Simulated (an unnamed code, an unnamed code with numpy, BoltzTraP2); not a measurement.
## ZnH2 (invented, CdI2 type): hole mobility, acoustic against temperature, fitted and tested on a withheld row

System: ZnH2 (invented, CdI2 type), 1 Zn and 2 H in the cell, space group P-3m1. Cell as run: a = 2.737, b = 2.737, c = 4.310 Å, angles 90.0, 90.0, 120.0°, 3 atoms. From the study “ZnH2 (invented, CdI2 type): polar coupling, polarons and model mobilities”.

Method: DFT PBEsol, scalar-relativistic, plane waves, PAW (unnamed code). Settings shared by all rows: cutoff 420 eV. The relaxation-time mobilities include in-scattering, computed again from the inputs after a first pass without it. The continuum model cannot tell whether a carrier traps itself on a few atoms, as holes do in many halides and oxides. Two models stand side by side: the polaron model dresses the carrier and counts polar modes alone, while the relaxation-time model keeps the bare mass and adds acoustic and impurity scattering, so their mobilities need not agree. Hellwarth's formula also reads low where kT is well under the phonon energy, by about 3kT/2ħω. These are closed-form models on parabolic, isotropic bands, good for trends.

Models at n = N_ionised = 1e16 cm^-3; no intervalley or optical deformation scattering.

Results; the value marked ? is withheld:

```
temperature (K)  hole mobility, acoustic (cm²/Vs)
            100                             15800
            150                              8590
            200                              5580
            300                              3040
            400                              1970
            500                                 ?
            700                               853
```

Q: Choose a law, fit it, and give the withheld hole mobility, acoustic (temperature = 500 K).

**Law.** Phonon-limited mobilities often follow a power of the temperature over a limited range, a straight line of ln μ against ln T. Only rows from 200 K up are used. In symbols, ln μ = c0 + c1 ln T, with hole mobility, acoustic in cm²/Vs.

**Fit.** Least squares on 4 rows: the means are 5.88617 for ln T and 7.74527 for ln μ; the sums about the means are Sxx = 0.832076 and Sxy = -1.24769. So c1 = Sxy/Sxx = -1.4995 and c0 = 7.74527 − c1 × 5.88617 = 16.572.

| temperature (K) | ln T | ln μ | computed | fit | computed − fit |
| --- | --- | --- | --- | --- | --- |
| 200 | 5.2983 | 8.6269 | 5580 | 5581.4 | -1.4 |
| 300 | 5.7038 | 8.0196 | 3040 | 3038.6 | 1.4 |
| 400 | 5.9915 | 7.5858 | 1970 | 1973.9 | -3.9 |
| 700 | 6.5511 | 6.7488 | 853 | 852.9 | 0.1 |

The exponent is c1 = -1.5, so μ goes as T^-1.5 over this range. This recovers the T^(−3/2) law that the deformation-potential formula has built in.

**Prediction.** At temperature = 500 K, ln T = 6.2146, the fit gives ln μ = 7.2532, so the law predicts 1412.6 cm²/Vs. The computed value is 1410 cm²/Vs, 2.6 below the prediction (0.2 % of it). The row lies between fitted rows, so this is an interpolation.

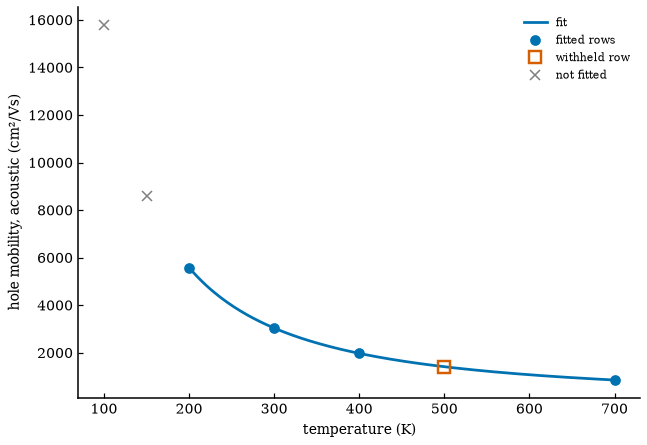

The rows, the fitted law and the withheld row.

Measured cost of this study's runs, whether or not they are used above (PBEsol, ZnH2, 3 atoms), all on 2 threads of Arm Neoverse V1, shared host:

| program | run | k-mesh | cutoff | dense mesh | runs | wall time |
| --- | --- | --- | --- | --- | --- | --- |
| unnamed code | SCF | 6×6×4 | 420 eV | – | 1 | 0.63 s |
| unnamed code | cell relaxation | 9×9×4 | 420 eV | – | 1 | 4.7 s |
| unnamed code | cell relaxation | 12×12×6 | 420 eV | – | 3 | 2.7 to 23 s each |
| unnamed code | SCF, dense-mesh levels and bands, from a saved state | 12×12×6 | 420 eV | 18×18×10 | 1 | 3.7 s |
| unnamed code | SCF and states at listed k-points, from a saved state | 12×12×6 | 420 eV | – | 3 | 1.5 to 2.3 s each |
| BoltzTraP2 | BoltzTraP2 interpolation and integration | – | – | 18×18×10 | 1 | 6.5 s |
| unnamed code | relaxation of atoms and states at listed k-points | 9×9×6 | 420 eV | – | 6 | 2.6 to 5.2 s each |
| unnamed code | DFPT phonons | 12×12×6 | 420 eV | – | 1 | 52 s |

[Launcher and loader lines and one remark on files are left out of these logs.]

[Logs are printed without paths, hosts, clocks, repeated set-up lines and the standing remarks that a program may print on its own settings, such as how far it seeks lower states.]

[Hosts, paths, dates, database ids (printed as entryN), source tags and the programs' standing remarks are cut or masked in the printed files.]
